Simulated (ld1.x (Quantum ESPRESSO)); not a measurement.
# Pseudopotential generation for Dy: TM, PBEsol

Do these settings give a usable potential? It is generated, then checked for transferability, scattering, ghosts and hardness.

Program: ld1.x (Quantum ESPRESSO) 7.5. Reference atom: PBEsol, scalar-relativistic, spherical and spin-unpolarised. All values are calculated.

## 1. The atom and the settings

Typed settings, in words:

```
element                 : dysprosium (Dy, Z = 66)
type                    : norm-conserving Troullier–Martins (Kleinman–Bylander form)
frozen core             : [Xe]
valence charge          : 12
reference configuration : 4f9 5d1 6s2 6p0
partial waves           : 6s (bound): rc 3.35 bohr; 6p (bound, empty): rc 4.00 bohr; 5d (bound): rc 3.50 bohr; 4f (bound): rc 1.20 bohr
local potential         : the f channel
core correction         : Bessel-smoothed model core, default radius (core density twice the valence density)
```

The nodes and maxima of the atom's own shells, from an earlier all-electron run, set the scale for the radii.

All-electron outer shells of the reference configuration (PBEsol, scalar-relativistic, ld1.x):

```tsv
shell	level (eV)	outermost node (bohr)	outermost maximum (bohr)
5s	-52.86	0.63	1.14
5p	-28.53	0.67	1.30
4f	-9.22	–	0.53
6s	-4.29	1.54	3.27
5d	-2.33	0.76	1.91
6p	-1.31	1.86	4.47
```

## 2. The generation run

The input, Dy.in:

```
 &input
   title='Dy', zed=66., rel=1, dft='PBESOL', iswitch=3,
   config='[Xe] 4f9 5d1 6s2 6p0',
   nld=4, rlderiv=4.35, eminld=-3.0, emaxld=5.0, deld=0.02
 /
 &inputp
   pseudotype=2, tm=.true., lloc=3,
   nlcc=.true., new_core_ps=.true.,
   file_pseudopw='Dy.UPF', file_wfcaegen='ae.wfc', file_wfcncgen='nc.wfc', file_beta='beta', file_chi='chi'
 /
4
6S  1  0   2.00   0.00  3.35  3.35  0.0
6P  2  1   0.00   0.00  4.00  4.00  0.0
5D  3  2   1.00   0.00  3.50  3.50  0.0
4F  4  3   9.00   0.00  1.20  1.20  0.0
 &test
   configts(1)='4f9 5d1 6s2 6p0'
 /
```

On the command line:

```
$ ld1.x < Dy.in > Dy.out
```

What the program wrote to Dy.out (without the banner and most projector matrices):

```text
     Program LD1 v.7.5
     --------------------------- All-electron run ----------------------------

     Dy
     scalar relativistic calculation

     atomic number is 66.00
     dft =PBESOL   lsd =0 sic =0 latt =0  beta=0.20 tr2=1.0E-14
     Exchange-correlation= PBESOL
                           (   1   4  10   8   0   0   0)
     mesh =1265 r(mesh) = 100.51885 a.u. xmin = -7.00 dx = 0.01250
     1 Ry =  13.60569312 eV, c = 137.03599908

     n l     nl                  e(Ry)          e(Ha)          e(eV)
     1 0     1S 1( 2.00)     -3943.0213     -1971.5107    -53647.5384
     2 0     2S 1( 2.00)      -657.0612      -328.5306     -8939.7729
     2 1     2P 1( 6.00)      -583.0953      -291.5477     -7933.4161
     3 0     3S 1( 2.00)      -146.6955       -73.3478     -1995.8945
     3 1     3P 1( 6.00)      -123.9943       -61.9972     -1687.0285
     4 0     4S 1( 2.00)       -29.4284       -14.7142      -400.3932
     4 1     4P 1( 6.00)       -21.9449       -10.9724      -298.5755
     3 2     3D 1(10.00)       -94.7964       -47.3982     -1289.7705
     5 0     5S 1( 2.00)        -3.8848        -1.9424       -52.8549
     5 1     5P 1( 6.00)        -2.0966        -1.0483       -28.5251
     4 2     4D 1(10.00)       -11.7561        -5.8780      -159.9495
     4 3     4F 1( 9.00)        -0.6778        -0.3389        -9.2220
     5 2     5D 1( 1.00)        -0.1715        -0.0858        -2.3340
     6 0     6S 1( 2.00)        -0.3150        -0.1575        -4.2858
     6 1     6P 1( 0.00)        -0.0964        -0.0482        -1.3115

     final scf error:  5.1E-15 reached in  31 iterations

     Etot =  -24306.163866 Ry,  -12153.081933 Ha, -330702.206564 eV

     Ekin =   26224.033980 Ry,   13112.016990 Ha,  356796.158775 eV
     Encl =  -59463.403330 Ry,  -29731.701665 Ha, -809040.817752 eV
     Eh   =    9450.398563 Ry,    4725.199282 Ha,  128579.222739 eV
     Exc  =    -517.193080 Ry,    -258.596540 Ha,   -7036.770325 eV

     normalization and overlap integrals

     s(1S/1S) =  1.000000  <r> =   0.0211  <r2> =    0.0006  r(max) =   0.0134
     s(2S/2S) =  1.000000  <r> =   0.0898  <r2> =    0.0095  r(max) =   0.0760
     s(2P/2P) =  1.000000  <r> =   0.0795  <r2> =    0.0077  r(max) =   0.0614
     s(3S/3S) =  1.000000  <r> =   0.2346  <r2> =    0.0629  r(max) =   0.2145
     s(3P/3P) =  1.000000  <r> =   0.2335  <r2> =    0.0632  r(max) =   0.2118
     s(4S/4S) =  1.000000  <r> =   0.5295  <r2> =    0.3165  r(max) =   0.4955
     s(4P/4P) =  1.000000  <r> =   0.5609  <r2> =    0.3579  r(max) =   0.5145
     s(3D/3D) =  1.000000  <r> =   0.2122  <r2> =    0.0529  r(max) =   0.1734
     s(5S/5S) =  1.000000  <r> =   1.2818  <r2> =    1.8494  r(max) =   1.1449
     s(5P/5P) =  1.000000  <r> =   1.5086  <r2> =    2.5901  r(max) =   1.2974
     s(4D/4D) =  1.000000  <r> =   0.6077  <r2> =    0.4286  r(max) =   0.5341
     s(4F/4F) =  1.000000  <r> =   0.8176  <r2> =    0.8842  r(max) =   0.5341
     s(5D/5D) =  1.000000  <r> =   2.8408  <r2> =   10.0899  r(max) =   1.9114
     s(6S/6S) =  1.000000  <r> =   3.8692  <r2> =   17.0253  r(max) =   3.2718
     s(6P/6P) =  1.000000  <r> =   5.5003  <r2> =   35.0560  r(max) =   4.4720

     ------------------------ End of All-electron run ------------------------

     --------------------- Generating NC pseudopotential ---------------------

      Generating local pot.: lloc=3, matching radius rcloc =   1.2000

      Computing core charge for nlcc:

       r > 0.83 : true rho core
      Core charge pseudized with two Bessel functions
      Integrated core pseudo-charge :  30.95

      Wfc   6S  rcut= 3.355  Using Troullier-Martins method

      Wfc   6P  rcut= 3.996  Using Troullier-Martins method

      Wfc   5D  rcut= 3.527  Using Troullier-Martins method

     ------------------- End of pseudopotential generation -------------------

     [... the all-electron block is printed once more ...]


     Computing logarithmic derivative in   4.33454
     Computing logarithmic derivative in   4.33454
     Computing the partial wave expansion
     R is outside the sphere for l=    0 j= 0.00
     R is outside the sphere for l=    1 j= 0.00
     R is outside the sphere for l=    2 j= 0.00
       no projector for channel:   3

     ---------------------- Testing the pseudopotential ----------------------

     Dy
     scalar relativistic calculation

     atomic number is 66.00   valence charge is 12.00
     dft =PBESOL   lsd =0 sic =0 latt =0  beta=0.20 tr2=1.0E-14
     mesh =1265 r(mesh) = 100.51885 xmin = -7.00 dx = 0.01250

     n l     nl             e AE (Ry)        e PS (Ry)    De AE-PS (Ry)
     4 3     4F   1( 9.00)       -0.67780       -0.67780       -0.00001
     3 2     5D   1( 1.00)       -0.17155       -0.17155        0.00000
     1 0     6S   1( 2.00)       -0.31500       -0.31500        0.00000
     2 1     6P   1( 0.00)       -0.09639       -0.09639        0.00000

     eps = 7.5E-15  iter = 30

     Etot =  -24306.163866 Ry,  -12153.081933 Ha, -330702.206564 eV
     Etotps =  -206.114592 Ry,    -103.057296 Ha,   -2804.331887 eV

     Ekin =     301.857084 Ry,     150.928542 Ha,    4106.974849 eV
     Encl =    -493.800220 Ry,    -246.900110 Ha,   -6718.494255 eV
     Ehrt =     108.828835 Ry,      54.414418 Ha,    1480.691733 eV
     Ecxc =    -123.934381 Ry,     -61.967190 Ha,   -1686.213151 eV
     (Ecc =     -92.126208 Ry,     -46.063104 Ha,   -1253.440911 eV)
     Epseu=       0.934090 Ry,       0.467045 Ha,      12.708937 eV

     ---------------------- End of pseudopotential test ----------------------
```

Wall time 3.4 s (1 thread of Neoverse-V1, shared host). This counts the later configuration tests of the new file too.

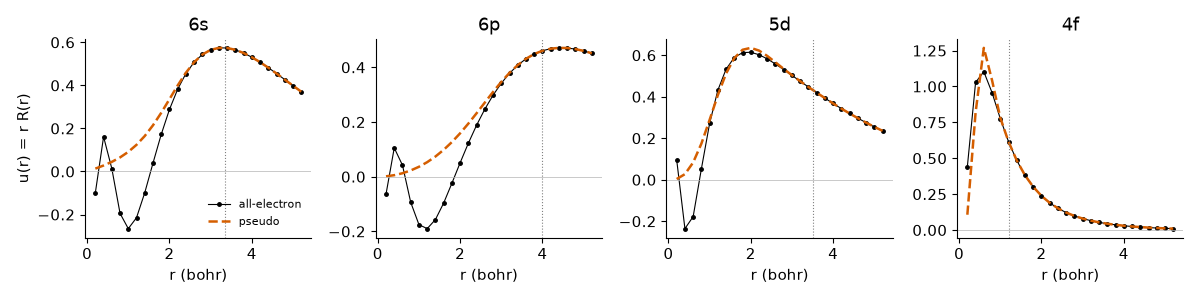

Bound waves of the atom and their pseudo partners (6s, 6p, 5d, 4f), with the matching radii dotted. The curves join 26 sampled radii, too few to resolve the innermost nodes.

## 3. Transferability test

The input, Dy.test.in:

```
 &input
   title='Dy', zed=66., rel=1, dft='PBESOL', iswitch=2,
   config='[Xe] 4f9 5d1 6s2 6p0'
 /
 &test
   file_pseudo='Dy.UPF', nconf=8,
   configts(1)='4f9 5d1 6s2 6p0',
   configts(2)='4f10 5d0 6s2 6p0',
   configts(3)='4f10 5d0 6s1 6p0',
   configts(4)='4f10 5d0 6s0 6p0',
   configts(5)='4f10 5d0 6s1 6p1',
   configts(6)='4f10 5d0 6s0 6p1',
   configts(7)='4f9 5d0 6s2 6p0',
   configts(8)='4f11 5d0 6s0 6p0'
 /
```

On the command line:

```
$ ld1.x < Dy.test.in > Dy.test.out
```

Dy.test.out, the pseudopotential blocks, each with the warnings that came before it:

```text
     ---------------------- Testing the pseudopotential ----------------------

     Dy
     scalar relativistic calculation

     atomic number is 66.00   valence charge is 12.00
     dft =PBESOL   lsd =0 sic =0 latt =0  beta=0.20 tr2=1.0E-14
     mesh =1265 r(mesh) = 100.51885 xmin = -7.00 dx = 0.01250

     n l     nl             e AE (Ry)        e PS (Ry)    De AE-PS (Ry)
     4 3     4F   1( 9.00)       -0.67780       -0.67780       -0.00001
     3 2     5D   1( 1.00)       -0.17155       -0.17155        0.00000
     1 0     6S   1( 2.00)       -0.31500       -0.31500        0.00000
     2 1     6P   1( 0.00)       -0.09639       -0.09639        0.00000

     eps = 2.3E-15  iter = 28

     Etot =  -24306.163867 Ry,  -12153.081933 Ha, -330702.206565 eV
     Etotps =  -206.114592 Ry,    -103.057296 Ha,   -2804.331885 eV

     Ekin =     301.857087 Ry,     150.928543 Ha,    4106.974891 eV
     Encl =    -493.800222 Ry,    -246.900111 Ha,   -6718.494283 eV
     Ehrt =     108.828835 Ry,      54.414417 Ha,    1480.691725 eV
     Ecxc =    -123.934381 Ry,     -61.967190 Ha,   -1686.213152 eV
     (Ecc =     -92.126208 Ry,     -46.063104 Ha,   -1253.440911 eV)
     Epseu=       0.934089 Ry,       0.467045 Ha,      12.708934 eV

     ---------------------- End of pseudopotential test ----------------------

     BEWARE! Errors in PS-KS equations
     Warning: n=1, l=0 expected 0 nodes, found 1
     Warning: n=2, l=1 expected 0 nodes, found 4
     Warning: n=3, l=2 expected 0 nodes, found 3
     ---------------------- Testing the pseudopotential ----------------------

     Dy
     [...]
     n l     nl             e AE (Ry)        e PS (Ry)    De AE-PS (Ry)
     4 3     4F   1(10.00)       -0.23166       -0.00000       -0.23166  !
     3 2     5D   1( 0.00)       -0.08735       -0.08735        0.00000
     1 0     6S   1( 2.00)       -0.27664       -0.35964        0.08299  !
     2 1     6P   1( 0.00)       -0.08383       -0.08383        0.00000

     eps = 3.0E-15  iter = 45

     Etot =  -24306.486801 Ry,  -12153.243401 Ha, -330706.600317 eV
     Etotps =  -123.709487 Ry,     -61.854744 Ha,   -1683.153317 eV
     dEtot_ae =      -0.322935 Ry
     dEtot_ps =      82.405105 Ry,   Delta E=     -82.728040 Ry

     [...]
     ---------------------- End of pseudopotential test ----------------------

     BEWARE! Errors in PS-KS equations
     ---------------------- Testing the pseudopotential ----------------------

     Dy
     [...]
     n l     nl             e AE (Ry)        e PS (Ry)    De AE-PS (Ry)
     4 3     4F   1(10.00)       -0.70512       -0.27500       -0.43012  !
     3 2     5D   1( 0.00)       -0.50555       -0.50555        0.00000
     1 0     6S   1( 1.00)       -0.64934       -0.77265        0.12331  !
     2 1     6P   1( 0.00)       -0.39595       -0.39595        0.00000

     eps = 2.5E-25  iter =  6

     Etot =  -24306.027396 Ry,  -12153.013698 Ha, -330700.349786 eV
     Etotps =   -95.648826 Ry,     -47.824413 Ha,   -1301.368573 eV
     dEtot_ae =       0.136471 Ry
     dEtot_ps =     110.465766 Ry,   Delta E=    -110.329295 Ry

     [...]
     ---------------------- End of pseudopotential test ----------------------

     ---------------------- Testing the pseudopotential ----------------------

     Dy
     [...]
     n l     nl             e AE (Ry)        e PS (Ry)    De AE-PS (Ry)
     4 3     4F   1(10.00)       -1.25710       -1.14890       -0.10820  !
     3 2     5D   1( 0.00)       -0.99155       -0.98214       -0.00941  !
     1 0     6S   1( 0.00)       -1.05342       -1.06420        0.01078  !
     2 1     6P   1( 0.00)       -0.73338       -0.74899        0.01560  !

     eps = 6.9E-15  iter = 31

     Etot =  -24305.178124 Ry,  -12152.589062 Ha, -330688.794851 eV
     Etotps =  -205.062225 Ry,    -102.531112 Ha,   -2790.013700 eV
     dEtot_ae =       0.985743 Ry
     dEtot_ps =       1.052367 Ry,   Delta E=      -0.066624 Ry

     [...]
     ---------------------- End of pseudopotential test ----------------------

     BEWARE! Errors in PS-KS equations
     ---------------------- Testing the pseudopotential ----------------------

     Dy
     [...]
     n l     nl             e AE (Ry)        e PS (Ry)    De AE-PS (Ry)
     4 3     4F   1(10.00)       -0.33732       -0.00000       -0.33732  !
     3 2     5D   1( 0.00)       -0.16317       -0.16317        0.00000
     1 0     6S   1( 1.00)       -0.33475       -0.71151        0.37675  !
     2 1     6P   1( 1.00)       -0.13152       -0.63750        0.50598  !

     eps = 8.9E-15  iter = 82

     Etot =  -24306.288826 Ry,  -12153.144413 Ha, -330703.906721 eV
     Etotps =  -124.339217 Ry,     -62.169609 Ha,   -1691.721233 eV
     dEtot_ae =      -0.124959 Ry
     dEtot_ps =      81.775375 Ry,   Delta E=     -81.900334 Ry

     [...]
     ---------------------- End of pseudopotential test ----------------------

     ---------------------- Testing the pseudopotential ----------------------

     Dy
     [...]
     n l     nl             e AE (Ry)        e PS (Ry)    De AE-PS (Ry)
     4 3     4F   1(10.00)       -0.80468       -0.70178       -0.10290  !
     3 2     5D   1( 0.00)       -0.57920       -0.56861       -0.01059  !
     1 0     6S   1( 0.00)       -0.70294       -0.70843        0.00549  !
     2 1     6P   1( 1.00)       -0.45005       -0.45534        0.00529  !

     eps = 1.9E-15  iter = 52

     Etot =  -24305.774432 Ry,  -12152.887216 Ha, -330696.908043 eV
     Etotps =  -205.666826 Ry,    -102.833413 Ha,   -2798.239723 eV
     dEtot_ae =       0.389434 Ry
     dEtot_ps =       0.447766 Ry,   Delta E=      -0.058331 Ry

     [...]
     ---------------------- End of pseudopotential test ----------------------

     ---------------------- Testing the pseudopotential ----------------------

     Dy
     [...]
     n l     nl             e AE (Ry)        e PS (Ry)    De AE-PS (Ry)
     4 3     4F   1( 9.00)       -1.32258       -1.33473        0.01216  !
     3 2     5D   1( 0.00)       -0.71800       -0.71762       -0.00038
     1 0     6S   1( 2.00)       -0.77039       -0.76920       -0.00119
     2 1     6P   1( 0.00)       -0.47277       -0.46934       -0.00343

     eps = 6.3E-15  iter = 22

     Etot =  -24305.731881 Ry,  -12152.865940 Ha, -330696.329097 eV
     Etotps =  -205.682382 Ry,    -102.841191 Ha,   -2798.451374 eV
     dEtot_ae =       0.431986 Ry
     dEtot_ps =       0.432210 Ry,   Delta E=      -0.000224 Ry

     [...]
     ---------------------- End of pseudopotential test ----------------------

     BEWARE! Errors in PS-KS equations
     ---------------------- Testing the pseudopotential ----------------------

     Dy
     [...]
     n l     nl             e AE (Ry)        e PS (Ry)    De AE-PS (Ry)
     4 3     4F   1(11.00)       -0.26459       -0.00000       -0.26459  !
     3 2     5D   1( 0.00)       -0.34200       -0.34200        0.00000
     1 0     6S   1( 0.00)       -0.53565       -0.53565        0.00000
     2 1     6P   1( 0.00)       -0.31723       -0.31723        0.00000

     eps = 7.6E-15  iter = 46

     Etot =  -24305.904896 Ry,  -12152.952448 Ha, -330698.683090 eV
     Etotps =  -126.577002 Ry,     -63.288501 Ha,   -1722.167846 eV
     dEtot_ae =       0.258971 Ry
     dEtot_ps =      79.537590 Ry,   Delta E=     -79.278619 Ry

     [...]
     ---------------------- End of pseudopotential test ----------------------
```

4 tests gave no usable energy difference (4f10 5d0 6s2 6p0; 4f10 5d0 6s1 6p0; 4f10 5d0 6s1 6p1; 4f11 5d0 6s0 6p0).

The tests as a table, with energies relative to 4f9 5d1 6s2 6p0.

| valence configuration | charge | ΔE all-electron (eV) | error AE − PS (meV) |
| --- | --- | --- | --- |
| 4f10 5d0 6s0 6p0 | +2 | 13.412 | -906 |
| 4f10 5d0 6s0 6p1 | +1 | 5.299 | -794 |
| 4f9 5d0 6s2 6p0 | +1 | 5.877 | -3.0 |

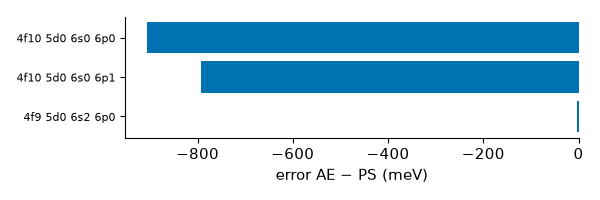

Error of the potential in each test configuration.

## 4. Does it scatter like the atom?

Taken from the files of the generation run. The phase is arctan(r·u′/u) with u = r·R, unwrapped, with energies in Ry. A pole is an energy at which the radial function vanishes at the test radius. The pseudo phase is shifted by a multiple of π to meet the all-electron one at the reference energy. Levels narrower than the energy grid can be missing from the poles. The last column is the largest difference on the grid between −1 and +1 Ry.

```tsv
channel	radius (bohr)	reference (Ry)	poles AE	poles PS	window around the reference with phases within 0.05 rad (Ry)	largest difference near zero (rad)
s	4.33	-0.32	0.16, 3.16	0.14, 1.10, 3.90	below 0.5	2.017
p	4.33	-0.10	-2.09, 0.79, 4.02	0.70, 2.48	-2.1 to 0.9	0.039
d	4.33	-0.17	-0.03, 2.03	-0.03, 2.11	below 0.7	0.099
f	4.33	-0.68	-0.67, 1.54, 4.04	-0.67, 1.56, 4.15	below 2.4	0.010
```

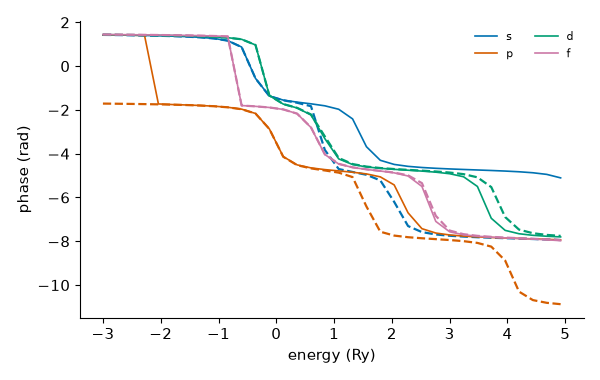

Phases by channel: all-electron solid, pseudo dashed.

## 5. Plane-wave convergence, by spherical Bessel functions

A separate test, outside the generator: the pseudo-atom's Hamiltonian at the reference potential is diagonalised in spherical Bessel functions j_l(qr) that vanish at 20 bohr, with q² up to the cutoff.

All-electron valence levels (Ry): 6s -0.3150, 6p -0.0964, 5d -0.1716, 4f -0.6778. The lowest levels of each channel (Ry) by cutoff; the last column sums, over occupied levels, occupation times the distance from the level at 400 Ry. A positive value at high cutoff is not a bound level.

| cutoff (Ry) | s #1 | s #2 | s #3 | p #1 | p #2 | p #3 | d #1 | d #2 | f #1 | Σ f·Δε (mRy) |
| --- | --- | --- | --- | --- | --- | --- | --- | --- | --- | --- |
| 8 | -20.0440 | -0.3141 | 0.0018 | -2.8079 | -0.0963 | 0.0460 | -0.1278 | 0.0541 | 0.0984 | 7030.2 |
| 18 | -40.5044 | -0.3150 | 0.0011 | -12.2786 | -0.0964 | 0.0459 | -0.1715 | 0.0512 | 0.0984 | 6984.7 |
| 35 | -55.6317 | -2.8602 | -0.3150 | -27.4122 | -0.0964 | 0.0457 | -0.1715 | 0.0512 | 0.0984 | 6984.6 |
| 55 | -63.1397 | -7.9753 | -0.3150 | -37.3535 | -0.4222 | -0.0964 | -0.1715 | 0.0512 | 0.0984 | 6984.5 |
| 90 | -66.3869 | -15.1965 | -0.3150 | -44.5096 | -2.0430 | -0.0964 | -1.6716 | -0.1715 | 0.0984 | 6984.4 |
| 140 | -66.8265 | -19.1064 | -0.3150 | -46.3848 | -4.0544 | -0.0964 | -6.7529 | -0.1715 | -0.1867 | 4418.7 |
| 230 | -66.8340 | -19.6633 | -0.3150 | -46.4958 | -4.6630 | -0.0964 | -7.8747 | -0.1715 | -0.6724 | 47.4 |
| 260 | -66.8359 | -19.6635 | -0.3150 | -46.4971 | -4.6650 | -0.0964 | -7.8788 | -0.1715 | -0.6768 | 7.3 |
| 400 | -66.8377 | -19.6684 | -0.3150 | -46.4999 | -4.6665 | -0.0964 | -7.8801 | -0.1715 | -0.6776 | 0.0 |

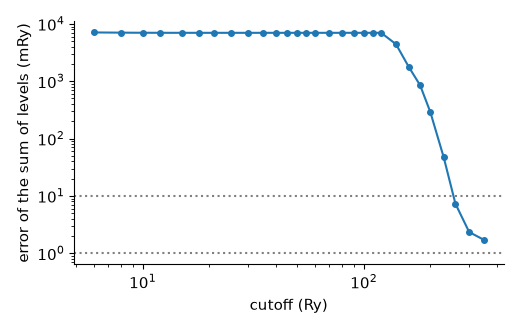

Occupation-weighted error of the valence levels against the cutoff; the dotted lines mark 10 and 1 mRy.

The sum stays within 10 mRy from 260 Ry and within 1 mRy only somewhere over 300 Ry. The sum leaves out empty levels, which can need more. Ghost test: ghost states, bound below the all-electron valence or empty levels of the same l: s at -909.4 eV, p at -632.7 eV, s at -267.6 eV, d at -107.2 eV, p at -63.5 eV.

## 6. Results

| quantity | value |
| --- | --- |
| cutoffs for 10 and 1 mRy, occupied levels | 260 Ry and over 300 Ry |
| bound ghosts | s at -909.37 eV, p at -632.66 eV, s at -267.60 eV, d at -107.21 eV and 1 more |
| largest test error (AE − PS) | -906 meV, for 4f10 5d0 6s0 6p0 (4 tests unsolved) |
| largest phase difference near zero energy, channels read | 2.017 rad |

It has a bound ghost (s, p, d), a state that the atom doesn't have, and that rules the file out. By total energies transferability is poor: the largest error is 906 meV on 13.4 eV, for 4f10 5d0 6s0 6p0. Of the tests 4 gave no usable energy difference, which is a warning in itself. It counts as very hard, with 260 Ry needed at the looser tolerance. The tighter tolerance needs over 300 Ry, and converged work needs a cutoff nearer that. The slowest occupied level is 4f: taken alone it needs 260 Ry to come within 1 mRy, against 15 Ry for 5d. Of the channels read, s scatters worst near zero energy, by up to 2.02 rad. The pseudo curves have a pole with no partner nearby in the atom's: s at 1.10 Ry. At positive energy that is a spurious or a displaced resonance. All of this concerns the isolated atom, not yet a solid.
